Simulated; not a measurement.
## Run report: TaHCl3OF2, molecular dynamics (part 1 of 2)

TaHCl3OF2, multiplicity 2, computed with UKS PBE/def2-SVP.

It belongs to a series of runs on one base structure; here: dynamics from the highest image of the converged band. Figures and captions count atoms from 1; the log counts them from 0 in places.

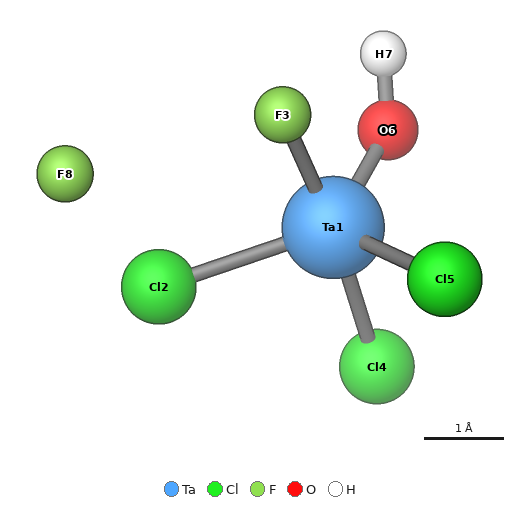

The starting structure (ball-and-stick view, seen at a tilt; atoms are numbered from 1 in the order of the input). Sticks mark near contacts. Bond lengths as drawn: Cl–Ta 2.30 to 2.36 Å, F–Ta 1.89 Å, H–O 0.98 Å and O–Ta 1.88 Å.

### Input
```yaml
crystal:
  periodic: [false, false, false]
  atoms:
    - { symbol: Ta, position_ang: [0.095288, 0.082509, -0.216825] }
    - { symbol: Cl, position_ang: [2.345045, -0.121463, -0.903276] }
    - { symbol: F, position_ang: [0.729715, 0.0636, 1.566723] }
    - { symbol: Cl, position_ang: [-0.477284, -0.05883, -2.487957] }
    - { symbol: Cl, position_ang: [-0.919006, 2.122695, 0.091949] }
    - { symbol: O, position_ang: [-0.961952, -1.425654, 0.182206] }
    - { symbol: H, position_ang: [-1.013496, -1.883728, 1.044272] }
    - { symbol: F, position_ang: [3.540392, -0.154929, 0.958908] }
magnetization:
  spin_polarized: true
  initial_magnetization: 1
basis:
  gaussian: { orbitals: def2-SVP }
hamiltonian:
  xc: pbe
md:
  timestep: 0.5
  n_steps: 159
  ensemble: nve
  temperature: 300.0
  initial_velocities: maxwell_boltzmann
  seed: 5374
```

Launch command:
```bash
dft run input.yaml --threads 4 --pin off --max-ram 5120MiB --backend cpu --events-out ev --progress --plain --runs-dir out
```

### What the program printed
```
Engine: dft, aarch64-unknown-linux-gnu
Functional definition: PBE
  parameter kappa = 0.804
  parameter beta = 0.06672455060314922
  exchange = pbe_x(kappa = kappa, mu = beta*pi^2/3)
  correlation = pbe_c(beta = beta)
1386 factors; their error is unknown
mean field evaluation 1: about -46570.1335 eV, gradient 5.7e1 eV
mean field evaluation 2: about -46047.7379 eV, gradient 2.4e2 eV
mean field evaluation 4: about -46579.5386 eV, gradient 2.8e1 eV
mean field evaluation 8: about -46583.1323 eV, gradient 9.3e-1 eV
mean field evaluation 16: about -46583.0556 eV, gradient 1.1e-2 eV
mean field evaluation 32: about -46583.0195 eV, gradient 2.5e0 eV
mean field -46583.05563227 eV, -1711.8957193569 hartree, gradient 5.4e-5 eV, S^2 0.751536; 4 other end points of the search recorded, 0 dependent functions left out
the calculation of the forces begins
reference -46583.05569527 eV, -1711.8957216721 hartree; 46, 45 occupied and 87, 88 virtual orbitals, 1386 factors
md step     0: t =     0.00 fs  T =   300.0 K  F+E_penalty+E_count = -46583.05563227 eV  E_kin = 0.232668 eV  conserved = -46582.82296428 eV  (95 SCF iters)
these checks for a lower state are left out or cut short: starts, cluster_reference, orbital_swaps, neighbouring_geometries, increment
1386 factors; their error is unknown
mean field -46583.05464348 eV, -1711.8956830194 hartree, gradient 1.5e-5 eV, S^2 0.751546; 0 other end points of the search recorded, 0 dependent functions left out
the calculation of the forces begins
reference -46583.05470649 eV, -1711.8956853351 hartree; 46, 45 occupied and 87, 88 virtual orbitals, 1386 factors
md step     1: t =     0.50 fs  T =   298.8 K  F+E_penalty+E_count = -46583.05464348 eV  E_kin = 0.231701 eV  conserved = -46582.82294237 eV  (37 SCF iters)
[... from here on the SCF iterations and repeated set-up lines of each step are left out, up to the last step ...]
md step     2: t =     1.00 fs  T =   295.5 K  F+E_penalty+E_count = -46583.05204311 eV  E_kin = 0.229165 eV  conserved = -46582.82287772 eV  (38 SCF iters)
md step     3: t =     1.50 fs  T =   291.5 K  F+E_penalty+E_count = -46583.04884285 eV  E_kin = 0.226041 eV  conserved = -46582.82280158 eV  (38 SCF iters)
md step     4: t =     2.00 fs  T =   288.1 K  F+E_penalty+E_count = -46583.04622031 eV  E_kin = 0.223465 eV  conserved = -46582.82275519 eV  (39 SCF iters)
md step     5: t =     2.50 fs  T =   286.4 K  F+E_penalty+E_count = -46583.04489009 eV  E_kin = 0.222125 eV  conserved = -46582.82276477 eV  (39 SCF iters)
md step     6: t =     3.00 fs  T =   286.1 K  F+E_penalty+E_count = -46583.04470596 eV  E_kin = 0.221882 eV  conserved = -46582.82282416 eV  (38 SCF iters)
md step     7: t =     3.50 fs  T =   286.1 K  F+E_penalty+E_count = -46583.04475556 eV  E_kin = 0.221857 eV  conserved = -46582.82289875 eV  (38 SCF iters)
md step     8: t =     4.00 fs  T =   284.9 K  F+E_penalty+E_count = -46583.04388380 eV  E_kin = 0.220936 eV  conserved = -46582.82294803 eV  (39 SCF iters)
md step     9: t =     4.50 fs  T =   281.6 K  F+E_penalty+E_count = -46583.04130875 eV  E_kin = 0.218359 eV  conserved = -46582.82294982 eV  (39 SCF iters)
md step    10: t =     5.00 fs  T =   276.0 K  F+E_penalty+E_count = -46583.03697925 eV  E_kin = 0.214072 eV  conserved = -46582.82290690 eV  (39 SCF iters)
md step    11: t =     5.50 fs  T =   269.1 K  F+E_penalty+E_count = -46583.03154309 eV  E_kin = 0.208702 eV  conserved = -46582.82284127 eV  (39 SCF iters)
md step    12: t =     6.00 fs  T =   262.0 K  F+E_penalty+E_count = -46583.02601275 eV  E_kin = 0.203232 eV  conserved = -46582.82278120 eV  (39 SCF iters)
md step    13: t =     6.50 fs  T =   256.0 K  F+E_penalty+E_count = -46583.02132477 eV  E_kin = 0.198575 eV  conserved = -46582.82274956 eV  (39 SCF iters)
md step    14: t =     7.00 fs  T =   251.7 K  F+E_penalty+E_count = -46583.01797529 eV  E_kin = 0.195218 eV  conserved = -46582.82275731 eV  (39 SCF iters)
md step    15: t =     7.50 fs  T =   248.9 K  F+E_penalty+E_count = -46583.01584372 eV  E_kin = 0.193043 eV  conserved = -46582.82280093 eV  (39 SCF iters)
md step    16: t =     8.00 fs  T =   246.8 K  F+E_penalty+E_count = -46583.01424966 eV  E_kin = 0.191386 eV  conserved = -46582.82286316 eV  (39 SCF iters)
md step    17: t =     8.50 fs  T =   244.1 K  F+E_penalty+E_count = -46583.01222868 eV  E_kin = 0.189311 eV  conserved = -46582.82291768 eV  (38 SCF iters)
md step    18: t =     9.00 fs  T =   239.8 K  F+E_penalty+E_count = -46583.00894962 eV  E_kin = 0.186012 eV  conserved = -46582.82293755 eV  (38 SCF iters)
md step    19: t =     9.50 fs  T =   233.7 K  F+E_penalty+E_count = -46583.00412733 eV  E_kin = 0.181219 eV  conserved = -46582.82290872 eV  (39 SCF iters)
md step    20: t =    10.00 fs  T =   226.1 K  F+E_penalty+E_count = -46582.99823077 eV  E_kin = 0.175390 eV  conserved = -46582.82284049 eV  (39 SCF iters)
md step    21: t =    10.50 fs  T =   218.6 K  F+E_penalty+E_count = -46582.99232732 eV  E_kin = 0.169561 eV  conserved = -46582.82276592 eV  (38 SCF iters)
md step    22: t =    11.00 fs  T =   212.6 K  F+E_penalty+E_count = -46582.98757129 eV  E_kin = 0.164846 eV  conserved = -46582.82272514 eV  (37 SCF iters)
md step    23: t =    11.50 fs  T =   208.7 K  F+E_penalty+E_count = -46582.98458908 eV  E_kin = 0.161848 eV  conserved = -46582.82274145 eV  (37 SCF iters)
md step    24: t =    12.00 fs  T =   206.7 K  F+E_penalty+E_count = -46582.98313108 eV  E_kin = 0.160326 eV  conserved = -46582.82280473 eV  (38 SCF iters)
md step    25: t =    12.50 fs  T =   205.5 K  F+E_penalty+E_count = -46582.98222344 eV  E_kin = 0.159345 eV  conserved = -46582.82287882 eV  (39 SCF iters)
md step    26: t =    13.00 fs  T =   203.5 K  F+E_penalty+E_count = -46582.98071562 eV  E_kin = 0.157791 eV  conserved = -46582.82292492 eV  (38 SCF iters)
md step    27: t =    13.50 fs  T =   199.8 K  F+E_penalty+E_count = -46582.97787605 eV  E_kin = 0.154953 eV  conserved = -46582.82292316 eV  (38 SCF iters)
md step    28: t =    14.00 fs  T =   194.5 K  F+E_penalty+E_count = -46582.97370903 eV  E_kin = 0.150830 eV  conserved = -46582.82287890 eV  (38 SCF iters)
md step    29: t =    14.50 fs  T =   188.3 K  F+E_penalty+E_count = -46582.96888468 eV  E_kin = 0.146070 eV  conserved = -46582.82281513 eV  (38 SCF iters)
md step    30: t =    15.00 fs  T =   182.6 K  F+E_penalty+E_count = -46582.96438834 eV  E_kin = 0.141629 eV  conserved = -46582.82275962 eV  (37 SCF iters)
md step    31: t =    15.50 fs  T =   178.4 K  F+E_penalty+E_count = -46582.96108564 eV  E_kin = 0.138352 eV  conserved = -46582.82273409 eV  (39 SCF iters)
md step    32: t =    16.00 fs  T =   176.2 K  F+E_penalty+E_count = -46582.95937654 eV  E_kin = 0.136628 eV  conserved = -46582.82274806 eV  (37 SCF iters)
md step    33: t =    16.50 fs  T =   175.7 K  F+E_penalty+E_count = -46582.95904241 eV  E_kin = 0.136246 eV  conserved = -46582.82279655 eV  (37 SCF iters)
md step    34: t =    17.00 fs  T =   176.0 K  F+E_penalty+E_count = -46582.95932517 eV  E_kin = 0.136464 eV  conserved = -46582.82286164 eV  (39 SCF iters)
md step    35: t =    17.50 fs  T =   175.7 K  F+E_penalty+E_count = -46582.95921701 eV  E_kin = 0.136301 eV  conserved = -46582.82291627 eV  (38 SCF iters)
md step    36: t =    18.00 fs  T =   174.0 K  F+E_penalty+E_count = -46582.95788236 eV  E_kin = 0.134948 eV  conserved = -46582.82293471 eV  (39 SCF iters)
md step    37: t =    18.50 fs  T =   170.4 K  F+E_penalty+E_count = -46582.95505658 eV  E_kin = 0.132152 eV  conserved = -46582.82290441 eV  (38 SCF iters)
md step    38: t =    19.00 fs  T =   165.5 K  F+E_penalty+E_count = -46582.95122773 eV  E_kin = 0.128391 eV  conserved = -46582.82283691 eV  (39 SCF iters)
md step    39: t =    19.50 fs  T =   160.8 K  F+E_penalty+E_count = -46582.94744921 eV  E_kin = 0.124683 eV  conserved = -46582.82276610 eV  (38 SCF iters)
md step    40: t =    20.00 fs  T =   157.4 K  F+E_penalty+E_count = -46582.94481370 eV  E_kin = 0.122082 eV  conserved = -46582.82273158 eV  (37 SCF iters)
md step    41: t =    20.50 fs  T =   156.1 K  F+E_penalty+E_count = -46582.94385134 eV  E_kin = 0.121097 eV  conserved = -46582.82275403 eV  (38 SCF iters)
md step    42: t =    21.00 fs  T =   156.5 K  F+E_penalty+E_count = -46582.94421994 eV  E_kin = 0.121399 eV  conserved = -46582.82282053 eV  (38 SCF iters)
md step    43: t =    21.50 fs  T =   157.3 K  F+E_penalty+E_count = -46582.94489486 eV  E_kin = 0.122000 eV  conserved = -46582.82289440 eV  (37 SCF iters)
md step    44: t =    22.00 fs  T =   157.0 K  F+E_penalty+E_count = -46582.94472786 eV  E_kin = 0.121790 eV  conserved = -46582.82293782 eV  (37 SCF iters)
md step    45: t =    22.50 fs  T =   154.8 K  F+E_penalty+E_count = -46582.94302664 eV  E_kin = 0.120094 eV  conserved = -46582.82293311 eV  (37 SCF iters)
md step    46: t =    23.00 fs  T =   150.8 K  F+E_penalty+E_count = -46582.93984076 eV  E_kin = 0.116954 eV  conserved = -46582.82288713 eV  (37 SCF iters)
md step    47: t =    23.50 fs  T =   145.8 K  F+E_penalty+E_count = -46582.93586705 eV  E_kin = 0.113044 eV  conserved = -46582.82282333 eV  (38 SCF iters)
md step    48: t =    24.00 fs  T =   141.0 K  F+E_penalty+E_count = -46582.93209020 eV  E_kin = 0.109321 eV  conserved = -46582.82276934 eV  (66 SCF iters)
md step    49: t =    24.50 fs  T =   137.5 K  F+E_penalty+E_count = -46582.92935234 eV  E_kin = 0.106606 eV  conserved = -46582.82274589 eV  (37 SCF iters)
md step    50: t =    25.00 fs  T =   135.7 K  F+E_penalty+E_count = -46582.92802108 eV  E_kin = 0.105260 eV  conserved = -46582.82276150 eV  (38 SCF iters)
md step    51: t =    25.50 fs  T =   135.4 K  F+E_penalty+E_count = -46582.92785285 eV  E_kin = 0.105043 eV  conserved = -46582.82281035 eV  (38 SCF iters)
md step    52: t =    26.00 fs  T =   135.7 K  F+E_penalty+E_count = -46582.92808627 eV  E_kin = 0.105213 eV  conserved = -46582.82287366 eV  (37 SCF iters)
md step    53: t =    26.50 fs  T =   135.2 K  F+E_penalty+E_count = -46582.92774246 eV  E_kin = 0.104818 eV  conserved = -46582.82292462 eV  (38 SCF iters)
md step    54: t =    27.00 fs  T =   132.9 K  F+E_penalty+E_count = -46582.92604718 eV  E_kin = 0.103109 eV  conserved = -46582.82293793 eV  (37 SCF iters)
md step    55: t =    27.50 fs  T =   128.8 K  F+E_penalty+E_count = -46582.92281992 eV  E_kin = 0.099917 eV  conserved = -46582.82290250 eV  (38 SCF iters)
md step    56: t =    28.00 fs  T =   123.5 K  F+E_penalty+E_count = -46582.91863366 eV  E_kin = 0.095802 eV  conserved = -46582.82283124 eV  (38 SCF iters)
md step    57: t =    28.50 fs  T =   118.4 K  F+E_penalty+E_count = -46582.91460356 eV  E_kin = 0.091844 eV  conserved = -46582.82275908 eV  (39 SCF iters)
md step    58: t =    29.00 fs  T =   114.9 K  F+E_penalty+E_count = -46582.91184643 eV  E_kin = 0.089121 eV  conserved = -46582.82272511 eV  (39 SCF iters)
md step    59: t =    29.50 fs  T =   113.6 K  F+E_penalty+E_count = -46582.91088609 eV  E_kin = 0.088138 eV  conserved = -46582.82274811 eV  (37 SCF iters)
md step    60: t =    30.00 fs  T =   114.2 K  F+E_penalty+E_count = -46582.91137018 eV  E_kin = 0.088556 eV  conserved = -46582.82281378 eV  (38 SCF iters)
md step    61: t =    30.50 fs  T =   115.3 K  F+E_penalty+E_count = -46582.91228554 eV  E_kin = 0.089401 eV  conserved = -46582.82288455 eV  (37 SCF iters)
md step    62: t =    31.00 fs  T =   115.5 K  F+E_penalty+E_count = -46582.91252838 eV  E_kin = 0.089605 eV  conserved = -46582.82292361 eV  (37 SCF iters)
md step    63: t =    31.50 fs  T =   114.2 K  F+E_penalty+E_count = -46582.91147214 eV  E_kin = 0.088558 eV  conserved = -46582.82291450 eV  (37 SCF iters)
md step    64: t =    32.00 fs  T =   111.4 K  F+E_penalty+E_count = -46582.90923227 eV  E_kin = 0.086367 eV  conserved = -46582.82286526 eV  (37 SCF iters)
md step    65: t =    32.50 fs  T =   108.0 K  F+E_penalty+E_count = -46582.90655267 eV  E_kin = 0.083753 eV  conserved = -46582.82280015 eV  (39 SCF iters)
md step    66: t =    33.00 fs  T =   105.3 K  F+E_penalty+E_count = -46582.90443640 eV  E_kin = 0.081690 eV  conserved = -46582.82274668 eV  (38 SCF iters)
md step    67: t =    33.50 fs  T =   104.4 K  F+E_penalty+E_count = -46582.90371639 eV  E_kin = 0.080991 eV  conserved = -46582.82272505 eV  (39 SCF iters)
md step    68: t =    34.00 fs  T =   105.7 K  F+E_penalty+E_count = -46582.90473150 eV  E_kin = 0.081989 eV  conserved = -46582.82274298 eV  (38 SCF iters)
md step    69: t =    34.50 fs  T =   108.8 K  F+E_penalty+E_count = -46582.90720132 eV  E_kin = 0.084407 eV  conserved = -46582.82279398 eV  (39 SCF iters)
md step    70: t =    35.00 fs  T =   112.8 K  F+E_penalty+E_count = -46582.91033125 eV  E_kin = 0.087473 eV  conserved = -46582.82285849 eV  (38 SCF iters)
md step    71: t =    35.50 fs  T =   116.3 K  F+E_penalty+E_count = -46582.91312308 eV  E_kin = 0.090213 eV  conserved = -46582.82290960 eV  (38 SCF iters)
md step    72: t =    36.00 fs  T =   118.5 K  F+E_penalty+E_count = -46582.91480022 eV  E_kin = 0.091878 eV  conserved = -46582.82292234 eV  (38 SCF iters)
md step    73: t =    36.50 fs  T =   119.0 K  F+E_penalty+E_count = -46582.91519014 eV  E_kin = 0.092303 eV  conserved = -46582.82288670 eV  (38 SCF iters)
md step    74: t =    37.00 fs  T =   118.7 K  F+E_penalty+E_count = -46582.91486603 eV  E_kin = 0.092049 eV  conserved = -46582.82281729 eV  (38 SCF iters)
md step    75: t =    37.50 fs  T =   118.8 K  F+E_penalty+E_count = -46582.91491115 eV  E_kin = 0.092161 eV  conserved = -46582.82274993 eV  (38 SCF iters)
md step    76: t =    38.00 fs  T =   120.7 K  F+E_penalty+E_count = -46582.91636418 eV  E_kin = 0.093641 eV  conserved = -46582.82272314 eV  (37 SCF iters)
md step    77: t =    38.50 fs  T =   124.9 K  F+E_penalty+E_count = -46582.91963303 eV  E_kin = 0.096879 eV  conserved = -46582.82275406 eV  (39 SCF iters)
md step    78: t =    39.00 fs  T =   130.8 K  F+E_penalty+E_count = -46582.92424103 eV  E_kin = 0.101415 eV  conserved = -46582.82282603 eV  (38 SCF iters)
md step    79: t =    39.50 fs  T =   136.9 K  F+E_penalty+E_count = -46582.92907743 eV  E_kin = 0.106177 eV  conserved = -46582.82290016 eV  (37 SCF iters)
md step    80: t =    40.00 fs  T =   141.9 K  F+E_penalty+E_count = -46582.93298582 eV  E_kin = 0.110046 eV  conserved = -46582.82294022 eV  (36 SCF iters)
md step    81: t =    40.50 fs  T =   144.9 K  F+E_penalty+E_count = -46582.93532459 eV  E_kin = 0.112393 eV  conserved = -46582.82293128 eV  (35 SCF iters)
md step    82: t =    41.00 fs  T =   146.1 K  F+E_penalty+E_count = -46582.93620851 eV  E_kin = 0.113325 eV  conserved = -46582.82288306 eV  (35 SCF iters)
md step    83: t =    41.50 fs  T =   146.4 K  F+E_penalty+E_count = -46582.93637059 eV  E_kin = 0.113550 eV  conserved = -46582.82282053 eV  (36 SCF iters)
md step    84: t =    42.00 fs  T =   147.0 K  F+E_penalty+E_count = -46582.93677849 eV  E_kin = 0.114007 eV  conserved = -46582.82277102 eV  (68 SCF iters)
md step    85: t =    42.50 fs  T =   148.9 K  F+E_penalty+E_count = -46582.93820439 eV  E_kin = 0.115450 eV  conserved = -46582.82275428 eV  (36 SCF iters)
md step    86: t =    43.00 fs  T =   152.3 K  F+E_penalty+E_count = -46582.94090961 eV  E_kin = 0.118133 eV  conserved = -46582.82277706 eV  (38 SCF iters)
md step    87: t =    43.50 fs  T =   156.9 K  F+E_penalty+E_count = -46582.94453584 eV  E_kin = 0.121704 eV  conserved = -46582.82283162 eV  (37 SCF iters)
md step    88: t =    44.00 fs  T =   161.6 K  F+E_penalty+E_count = -46582.94823003 eV  E_kin = 0.125333 eV  conserved = -46582.82289727 eV  (37 SCF iters)
md step    89: t =    44.50 fs  T =   165.1 K  F+E_penalty+E_count = -46582.95097293 eV  E_kin = 0.128026 eV  conserved = -46582.82294646 eV  (37 SCF iters)
md step    90: t =    45.00 fs  T =   166.4 K  F+E_penalty+E_count = -46582.95201363 eV  E_kin = 0.129059 eV  conserved = -46582.82295467 eV  (37 SCF iters)
md step    91: t =    45.50 fs  T =   165.5 K  F+E_penalty+E_count = -46582.95124431 eV  E_kin = 0.128331 eV  conserved = -46582.82291360 eV  (37 SCF iters)
md step    92: t =    46.00 fs  T =   163.1 K  F+E_penalty+E_count = -46582.94931470 eV  E_kin = 0.126474 eV  conserved = -46582.82284045 eV  (37 SCF iters)
md step    93: t =    46.50 fs  T =   160.6 K  F+E_penalty+E_count = -46582.94735920 eV  E_kin = 0.124586 eV  conserved = -46582.82277276 eV  (37 SCF iters)
md step    94: t =    47.00 fs  T =   159.5 K  F+E_penalty+E_count = -46582.94641816 eV  E_kin = 0.123670 eV  conserved = -46582.82274857 eV  (36 SCF iters)
md step    95: t =    47.50 fs  T =   160.0 K  F+E_penalty+E_count = -46582.94686144 eV  E_kin = 0.124080 eV  conserved = -46582.82278187 eV  (37 SCF iters)
md step    96: t =    48.00 fs  T =   161.6 K  F+E_penalty+E_count = -46582.94817860 eV  E_kin = 0.125325 eV  conserved = -46582.82285310 eV  (37 SCF iters)
md step    97: t =    48.50 fs  T =   162.9 K  F+E_penalty+E_count = -46582.94927595 eV  E_kin = 0.126354 eV  conserved = -46582.82292174 eV  (37 SCF iters)
md step    98: t =    49.00 fs  T =   162.6 K  F+E_penalty+E_count = -46582.94908584 eV  E_kin = 0.126133 eV  conserved = -46582.82295314 eV  (36 SCF iters)
md step    99: t =    49.50 fs  T =   160.1 K  F+E_penalty+E_count = -46582.94710736 eV  E_kin = 0.124172 eV  conserved = -46582.82293519 eV  (37 SCF iters)
md step   100: t =    50.00 fs  T =   155.7 K  F+E_penalty+E_count = -46582.94360576 eV  E_kin = 0.120726 eV  conserved = -46582.82287933 eV  (38 SCF iters)
md step   101: t =    50.50 fs  T =   150.4 K  F+E_penalty+E_count = -46582.93943689 eV  E_kin = 0.116625 eV  conserved = -46582.82281237 eV  (38 SCF iters)
md step   102: t =    51.00 fs  T =   145.5 K  F+E_penalty+E_count = -46582.93564051 eV  E_kin = 0.112879 eV  conserved = -46582.82276170 eV  (39 SCF iters)
md step   103: t =    51.50 fs  T =   142.2 K  F+E_penalty+E_count = -46582.93300984 eV  E_kin = 0.110264 eV  conserved = -46582.82274592 eV  (38 SCF iters)
md step   104: t =    52.00 fs  T =   140.6 K  F+E_penalty+E_count = -46582.93179267 eV  E_kin = 0.109022 eV  conserved = -46582.82277018 eV  (38 SCF iters)
md step   105: t =    52.50 fs  T =   140.3 K  F+E_penalty+E_count = -46582.93160843 eV  E_kin = 0.108784 eV  conserved = -46582.82282490 eV  (38 SCF iters)
md step   106: t =    53.00 fs  T =   140.2 K  F+E_penalty+E_count = -46582.93160275 eV  E_kin = 0.108715 eV  conserved = -46582.82288789 eV  (38 SCF iters)
md step   107: t =    53.50 fs  T =   139.1 K  F+E_penalty+E_count = -46582.93080057 eV  E_kin = 0.107870 eV  conserved = -46582.82293082 eV  (38 SCF iters)
md step   108: t =    54.00 fs  T =   136.2 K  F+E_penalty+E_count = -46582.92855040 eV  E_kin = 0.105620 eV  conserved = -46582.82293026 eV  (38 SCF iters)
md step   109: t =    54.50 fs  T =   131.5 K  F+E_penalty+E_count = -46582.92488138 eV  E_kin = 0.102000 eV  conserved = -46582.82288095 eV  (37 SCF iters)
md step   110: t =    55.00 fs  T =   126.1 K  F+E_penalty+E_count = -46582.92057157 eV  E_kin = 0.097768 eV  conserved = -46582.82280346 eV  (37 SCF iters)
md step   111: t =    55.50 fs  T =   121.3 K  F+E_penalty+E_count = -46582.91682015 eV  E_kin = 0.094082 eV  conserved = -46582.82273781 eV  (39 SCF iters)
md step   112: t =    56.00 fs  T =   118.5 K  F+E_penalty+E_count = -46582.91463648 eV  E_kin = 0.091916 eV  conserved = -46582.82272047 eV  (39 SCF iters)
md step   113: t =    56.50 fs  T =   118.0 K  F+E_penalty+E_count = -46582.91428653 eV  E_kin = 0.091526 eV  conserved = -46582.82276098 eV  (39 SCF iters)
md step   114: t =    57.00 fs  T =   119.0 K  F+E_penalty+E_count = -46582.91514963 eV  E_kin = 0.092315 eV  conserved = -46582.82283507 eV  (39 SCF iters)
md step   115: t =    57.50 fs  T =   120.1 K  F+E_penalty+E_count = -46582.91608376 eV  E_kin = 0.093182 eV  conserved = -46582.82290132 eV  (39 SCF iters)
md step   116: t =    58.00 fs  T =   120.1 K  F+E_penalty+E_count = -46582.91605590 eV  E_kin = 0.093129 eV  conserved = -46582.82292672 eV  (39 SCF iters)
md step   117: t =    58.50 fs  T =   118.3 K  F+E_penalty+E_count = -46582.91465381 eV  E_kin = 0.091751 eV  conserved = -46582.82290278 eV  (39 SCF iters)
```

Run time: the PBE/def2-SVP dynamics run behind this (8 atoms in its input) took 8.4 min on 4 threads of Arm Neoverse V2, with a peak memory of 0.26 GiB. The host was shared with other jobs. The program was a development build.
